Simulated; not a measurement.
# SrO: crystal structure

SrO, cubic, space group F4̄3m (No. 216), a = 5.539 Å. This is the relaxed structure, by PBEsol.

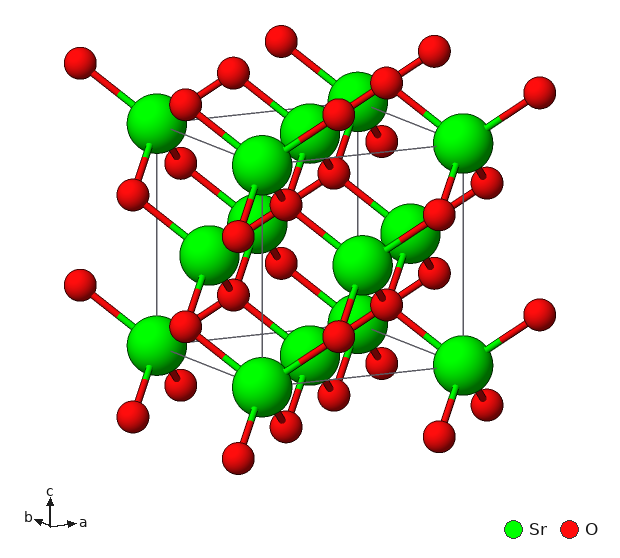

Thin lines mark the conventional cell. Atoms beyond the cell are drawn where they complete the neighbours of those inside.

**By how many O atoms is Sr surrounded, and in which shape?** Four O, at the corners of a regular tetrahedron, 2.40 Å away.

**And seen from O: to which atoms is it bound?** To four Sr.

**Which formula do these two numbers give?** Each Sr has 4 bonds to O and each O has 4 to Sr, so there is 4/4 = 1 O for each Sr: SrO.

The structure was constructed for the calculation and doesn't come from an experiment.

Measured cost: 2.2 s on 4 threads of AMD EPYC 9R14 (Zen 4), shared host (cell relaxation, PBEsol, SrO, 2 atoms, k-mesh 8×8×8, cutoff 420 eV).
